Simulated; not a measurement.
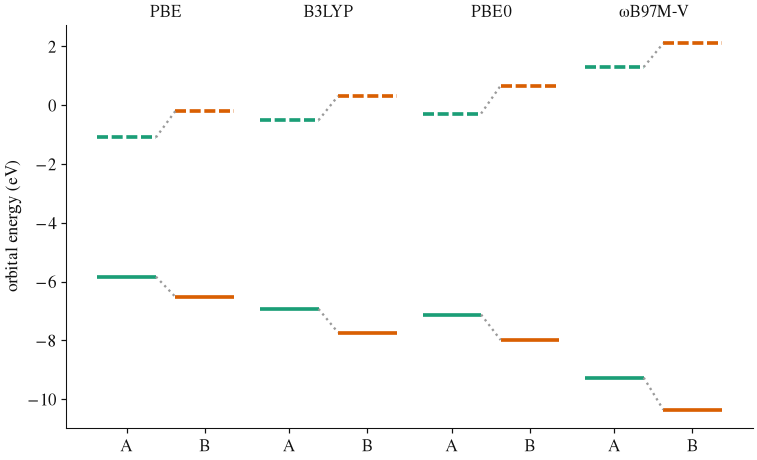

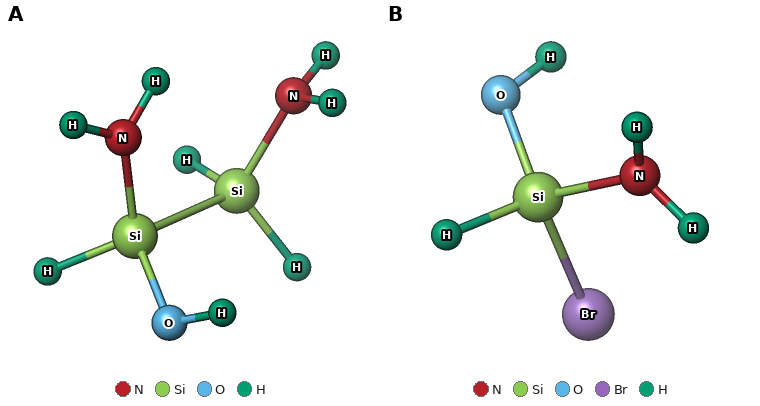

One change: A, Si₂N₂H₈O (SMILES N[SiH2][Si@H](N)O), becomes B, SiNH₄OBr (SMILES N[Si@@H](O)Br). SiNH₄ (bound through Si) on Si is replaced by Br. HOMO (solid) and LUMO (dashed) computed in def2-TZVPP at PBE0-D4/def2-TZVP geometries, both minima by their frequencies, gas phase. Empty levels above zero depend strongly on the basis.

### What does the change do to HOMO and LUMO?

PBE: the HOMO falls by 0.69 eV, the LUMO rises by 0.90 eV, and the separation goes from 4.74 to 6.33 eV. B3LYP: the HOMO falls by 0.80 eV, the LUMO rises by 0.83 eV, and the separation goes from 6.42 to 8.05 eV. PBE0: the HOMO falls by 0.87 eV, the LUMO rises by 0.95 eV, and the separation goes from 6.84 to 8.65 eV. ωB97M-V: the HOMO falls by 1.09 eV, the LUMO rises by 0.81 eV, and the separation goes from 10.56 to 12.46 eV.

### Do the functionals agree on the effect?

They agree on the direction for both levels; the HOMO shift lies between −1.09 and −0.69 eV and the LUMO shift between 0.81 and 0.95 eV, while the separations themselves differ by up to 6.1 eV between functionals.

Known limits of this run: one conformer of each flexible molecule.
